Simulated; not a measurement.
Correcting a cheap level on S-containing molecules

The atomisation enthalpy at 298 K in kJ/mol of 6 S-containing molecules: x at wB97X-V/def2-TZVPP, y from tabulated heats of molecules and atoms (CRC Handbook of Chemistry and Physics). Shapes, held fixed at every level: PBE0-D4/def2-TZVP. Flexible molecules stand in one conformer, not always the lowest. Computed values hold a harmonic thermal term (PBE/def2-SVP, PBE0-D4/def2-TZVP) and the atoms' spin-orbit lowering. Programs: an electronic-structure code.

| molecule | x (kJ/mol) | y (kJ/mol) |
| --- | --- | --- |
| C2H4N2S2 (dithiooxamide) | 3735 | 3722 |
| C3H8S (1-propanethiol) | 4255 | 4239 |
| C4H6S (2,3-dihydrothiophene) | 4374 | 4362 |
| C4H10S (1-butanethiol) | 5421 | 5412 |
| C4H10S2 (diethyl disulfide) | 5693 | ? |
| C4H10OS (diethyl sulfoxide) | 5772 | 5779 |

Problem. Fit y = c + s·x to the known rows and predict y for C4H10S2.

Solution. 
1. Means of the 5 rows: x = 4711.40, y = 4702.8.
2. Σ(Δx)² = 2903901, Σ(Δx·Δy) = 2928983, so the slope is 2928983/2903901 = 1.0086.
3. Intercept: 4702.8 − (1.0086) × 4711.40 = -49.1. The largest residual of the fit is 6.5.
4. C4H10S2: -49.1 + 1.0086 × 5693 = 5693 kJ/mol.

The tabulated heats give 5681 kJ/mol, so the prediction is off by +12 kJ/mol, more than the largest residual. Uncorrected, wB97X-V/def2-TZVPP misses it by +12 kJ/mol, and the other rows by 11 on average. The line doesn't help this one. Left out in turn, the other rows are missed by 8 kJ/mol on average.

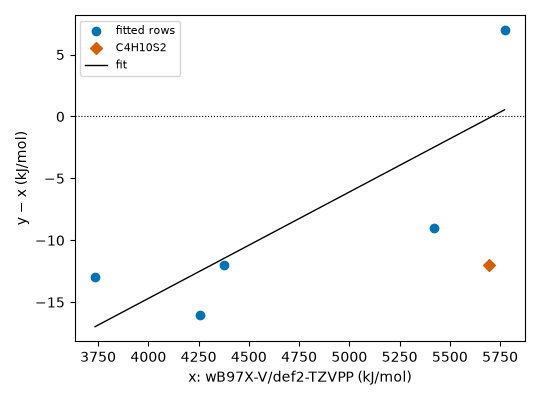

The correction y − x against x, with the fitted line and the withheld molecule.

Run times: 12 timed runs behind this (inputs of 10 to 16 atoms) took 4.6 s to 4.7 min of wall time each (median 65 s), on 1 to 4 threads of various AMD EPYC, Arm Neoverse and Intel Xeon processors (where recorded), plus one NVIDIA H100 GPU for 4 of the runs. Some hosts and some GPUs were shared, so the times are rough. The program was a development build.
